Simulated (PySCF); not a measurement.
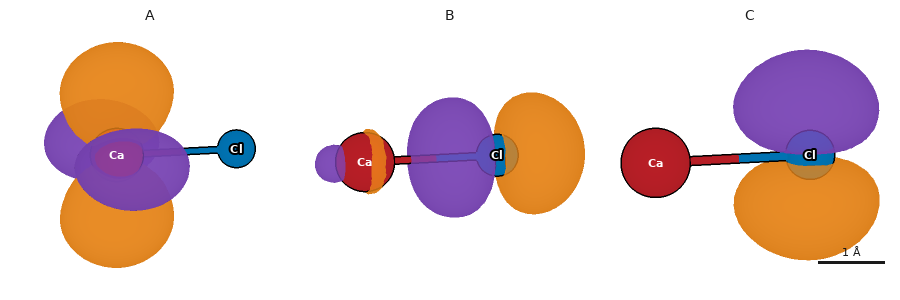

*CaCl (doublet). Three frontier β-spin orbitals, each drawn at the value that holds 80 % of its norm (orange and purple are the two phases), in no order; of a degenerate pair one member is drawn.*

Computed with PBE0/6-31G(d,p), non-relativistic, at a bond length of 2.441 Å (PySCF 2.14.0).

Q: Name the orbitals and rank them from lowest to highest energy.

A: Orbital B: σ, occupied in this spin, −8.62 eV; mainly on Cl (90 %).
Orbital C: π, occupied in this spin, −8.05 eV; mainly on Cl (95 %).
Orbital A: δ, empty in this spin, −0.52 eV; almost wholly on Ca.
